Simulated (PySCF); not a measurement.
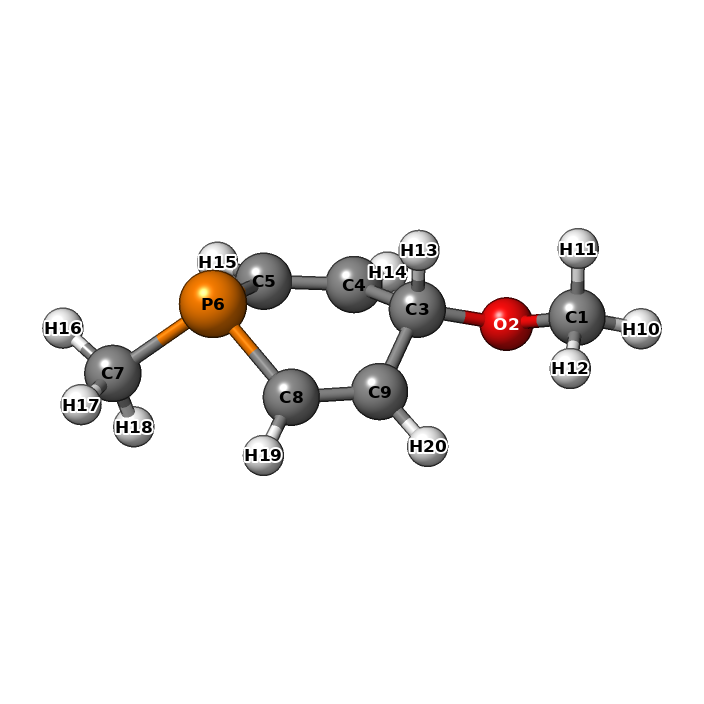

Every bond is drawn as one stick. Computed geometry: GFN2-xTB optimisation. No frequency run is at hand to confirm it as a minimum. Level of theory: PBE0/pcSseg-1 (PySCF 2.14.0).

List the Mayer bond orders of C1–O2, O2–C3, C3–C4, C3–C9, C4–C5, C5–P6, P6–C7, P6–C8, C8–C9 (bonds between heavy atoms, one of each equivalent set).

```csv
bond,Mayer order,length (Å)
C1–O2,0.94,1.403
O2–C3,0.88,1.412
C3–C4,1.02,1.506
C3–C9,1.01,1.510
C4–C5,1.87,1.324
C5–P6,0.94,1.817
P6–C7,0.99,1.855
P6–C8,0.94,1.817
C8–C9,1.88,1.324
```

The geometry is semi-empirical. Around P such bond lengths and angles can be off by a tenth of an ångström or more and by several degrees, and values that hang on the shape move with them.

Timing: the PBE0/pcSseg-1 NMR shielding run behind this (20 atoms in its input) took 40 s of wall time on one thread of Arm Neoverse V1, with a peak memory of 1 GiB. The host was shared, so the time is rough.
